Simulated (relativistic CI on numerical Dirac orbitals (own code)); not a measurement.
**W⁴⁺: relativistic CI calculation**

W⁴⁺. Computed at this level: Dirac-Coulomb-Breit CI, KLI orbitals optimised for each configuration, model QED (radiative potential, 1s self-energy scaled to tabulated hydrogen-like ionisation energies), valence Slater integrals scaled by 0.7, multiplet model of core-to-valence dipole absorption in a parametric crystal field (relativistic CI on numerical Dirac orbitals, in-house).

### Input
```
atom W  Z=74  charge=4  electrons=70
nucleus A=184  rms_radius_fm=5.3658
hamiltonian dirac-coulomb  breit=on  qed=on  c_scale=1
orbitals kli  potential=per-configuration
slater_scale 0.7
correlation none
mixing on
configurations
  [Xe] 4f14 5d2
  [He] 2s2 2p5 3s2 3p6 3d10 4s2 4p6 4d10 4f14 5s2 5p6 5d3
end
absorption L2,3 T=300 lorentz=3.0 gauss=1
crystal_field D4h 10Dq=49800 Ds=2360 Dt=-570
```

Hardware: 1 CPU thread, shared host.

The program writes its results to a structured record and prints no log; tables and figures of this report are taken from that record.

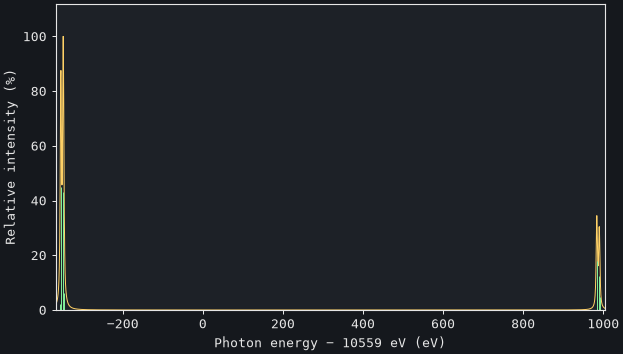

Figure 1. L₂,₃ X-ray absorption of W⁴⁺, [Xe] 4f¹⁴ 5d², in a field of D4h symmetry with 10Dq = 49,800, Ds = 2,360, Dt = −570 cm⁻¹. Sticks are the strongest transitions, on a scale of their own. Multiplet model: relativistic Dirac–Coulomb–Breit theory, one configuration a step, Slater integrals scaled by 0.7, 300 K, Voigt broadening (Lorentzian 3 eV, Gaussian 1 eV full widths), computed with a radial Dirac CI code. The main maxima lie at 10204.4 eV (88), 10210.2 eV (100), 11542.8 eV (35) and 11548.8 eV (30), heights in % of the largest; the centroid is at 10559.3 eV. The lower edge holds 0.74 of the intensity (branching ratio, edges parted at 10881 eV), and the core spin-orbit splitting of the orbitals is 1370 eV. The ground state has S = 0.98.

### Key numbers

| quantity | value |
| --- | --- |
| outcome | converged |
| CPU time | 0.81 s |

### Remarks

Caveats: free-ion energies, so absolute edge positions are off by a few eV from solids.
